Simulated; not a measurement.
# States layer by layer in Si/Mo(110)

The density of states of Si/Mo(110), projected onto the atoms of each layer (PBE, 6 × 6 k-points in the plane). Symbols along the top name the layers, the dashed line is the Fermi level. The brightest or darkest 1 % of values share one colour.

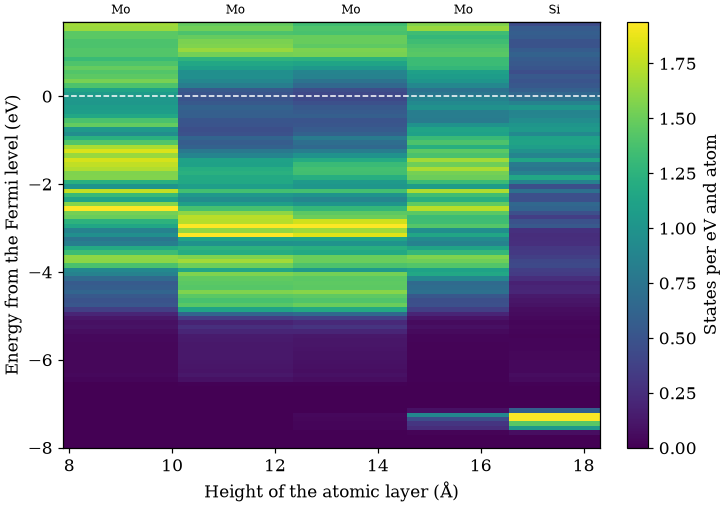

Within 1 eV of the Fermi level the Mo layer at 9.0 Å has the most states, 1.25 per eV and atom, and several layers, among them the Mo one at 13.5 Å, the fewest, 0.72. There is one Si atom to 28.1 Å² of surface. Si sits on the upper face alone. The lower face is bare. Only some of the empty bands were computed, so the map stops below the last of them and may lack states near its top.

Measured cost: 5.1 min on 4 threads of Arm Neoverse V1, shared host (relaxation of atoms and DOS, PBE, SiMo16, 17 atoms, k-mesh 6×6×1, cutoff 420 eV).
